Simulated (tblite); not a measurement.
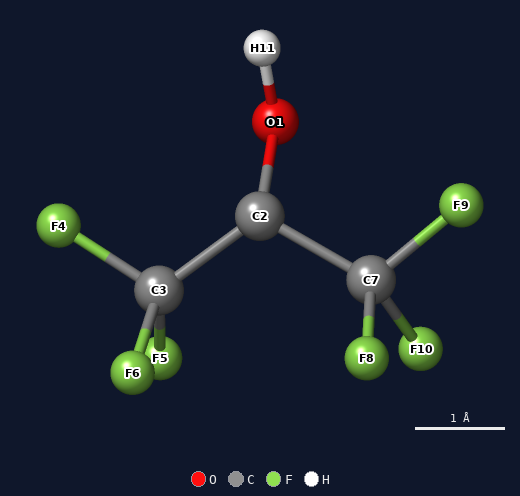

Fig. 1: The input geometry (ball-and-stick view, seen at a tilt; atoms are numbered from 1 in the order of the input).

## Frequency calculation, with input and output: C3HF6O (charge −1)

System: C3HF6O, charge −1, SMILES O[C-](C(F)(F)F)C(F)(F)F.
Method: GFN2-xTB harmonic vibrations, gas phase (tblite 0.8.0).

Input file:
```
{"job": {"kind": "ir", "xc": "GFN2-xTB", "basis": "xTB"}, "charge": -1, "multiplicity": 1}
O     -0.468794     1.506962     0.629786
C     -0.170023     0.325532    -0.172283
C      1.269702     0.075175    -0.180947
F      1.963298     1.159537    -0.614263
F      1.957096    -0.260230     0.998962
F      1.627250    -0.931207    -1.017880
C     -0.985954    -0.803246     0.270192
F     -0.887832    -1.880303    -0.551420
F     -2.305950    -0.489665     0.286299
F     -0.802980    -1.383116     1.538871
H     -0.842772     2.160817     0.028948
```

The first line tells a small driver script what to run in tblite; the rest is the geometry in Å.

Command:
```bash
OMP_NUM_THREADS=1 python <driver script> task.json out
```

The program's output:
```
mode    cm-1     km/mol
  1      30.8      0.07
  2      64.6      0.05
  3     114.0      1.42
  4     156.7      7.06
  5     186.6     66.54
  6     215.5      3.57
  7     278.6     56.61
  8     325.9      0.08
  9     331.1      0.30
 10     412.0      4.98
 11     452.1      5.05
 12     463.5     30.66
 13     478.5      1.48
 14     556.0      2.58
 15     597.8     20.48
 16     616.1     18.80
 17     698.2    130.46
 18     700.2    114.74
 19     796.8    860.36
 20     937.6    207.10
 21     994.5     28.19
 22    1027.1    629.64
 23    1054.8     38.58
 24    1211.6     29.38
 25    1225.4    430.54
 26    1263.5     64.08
 27    3529.8      3.38
ZPE 111.966  H(298)-E 141.328  G(298)-E 18.955 kJ/mol  S 410.44 J/(mol K)
```

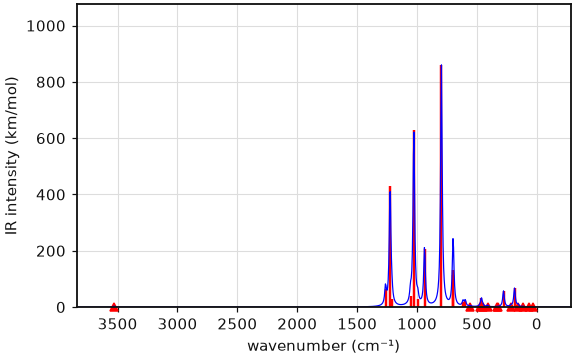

Fig. 2: Harmonic infrared spectrum, unscaled: sticks (degenerate modes added up, dark ones marked on the axis) with a Lorentzian envelope of 16 cm⁻¹ full width, scaled to the tallest stick. 27 modes from 31 to 3530 cm⁻¹, none imaginary. The strongest line is at 797 cm⁻¹ (860 km/mol).

Results in brief:

| quantity | value |
| --- | --- |
| outcome | converged |
| total energy | −1078.1755 eV |
| zero-point energy | 26.7600 kcal/mol |
| hardware | 1 CPU thread, shared host |
| peak memory | 0.58 GiB |

The GFN2-xTB harmonic vibrations run behind this (11 atoms in its input) took 0.29 s (wall time) on one thread of Arm Neoverse V2. The machine was shared with other jobs, which can slow a run.
